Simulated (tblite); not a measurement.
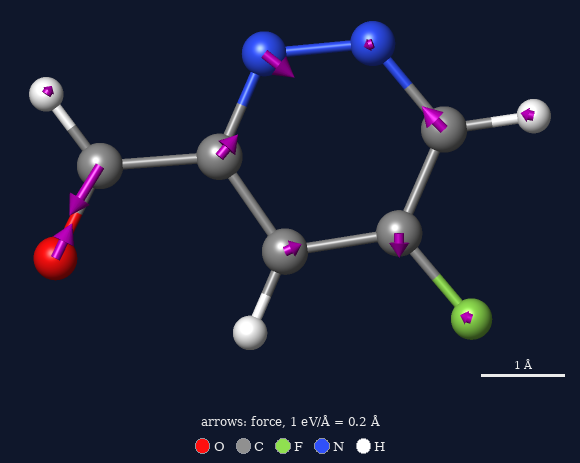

Starting geometry of C5H3FN2O with the computed forces as purple arrows. The picture is a ball-and-stick view, seen face on.

Level of theory: tblite 0.8.0, GFN2-xTB geometry optimisation, gas phase. 

Question: Is this structure relaxed? If not, where do the atoms go?

Answer: It isn't relaxed: the largest force vector, on a C atom, is 3.56 eV/Å. The final displacements follow the starting forces only in part (cosine between the two patterns 0.37). The atom that moves furthest after the best rigid fit is an H atom (0.18 Å). By element the largest moves are H 0.18 Å, O 0.08 Å, C 0.07 Å, N 0.06 Å, F 0.01 Å. Near-neighbour distances that change, for instance: C–O 1.244 → 1.200 Å, C–N 1.355 → 1.320 Å, C–C 1.452 → 1.484 Å, N–N 1.321 → 1.291 Å. Among the angles between lasting bonds that change: C–C–H 122.4° → 112.8°, O–C–H 117.4° → 123.1°, C–C–N 116.9° → 121.5°. After 25 geometry steps the energy has fallen by 0.322 eV. The run took 0.13 s on 1 thread of Arm Neoverse V1 (shared host).
